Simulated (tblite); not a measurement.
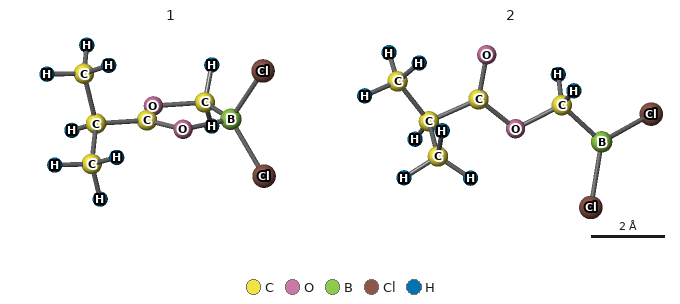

Two geometries of C₅H₉BCl₂O₂, drawn at one scale. One is the start of a relaxation, the other its converged end. The picture is a ball-and-stick view, seen at a tilt.

Level of theory: tblite 0.8.0, GFN2-xTB geometry optimisation, gas phase. 

Q: Which one is relaxed?

A: Structure 1 is the relaxed one. After 228 geometry steps the energy has fallen by 44.1 kcal/mol. A Cl atom moves most after the best rigid fit: 3.34 Å. By element the largest moves are Cl 3.34 Å, H 2.49 Å, O 2.29 Å, B 1.45 Å, C 1.11 Å. Near-neighbour distances that change, for instance: B–O 4.266 → 1.570 Å, B–C 3.805 → 2.309 Å, C–O 1.395 → 1.286 Å, C–H 1.143 → 1.086 Å. New bonds form: B–O (4.27 → 1.57 Å). Among the angles between lasting bonds that change: O–C–B 111.9° → 103.0°, C–C–C 102.9° → 110.8°, B–C–H 107.8° → 115.3°. Groups turn about C–C by about 80°.

Cost: the GFN2-xTB geometry optimisation behind this (19 atoms in its input) took 7.8 s (wall time) on one thread of Intel Xeon at 2.5 GHz, with a peak memory of 0.18 GiB. The host was shared with other jobs.
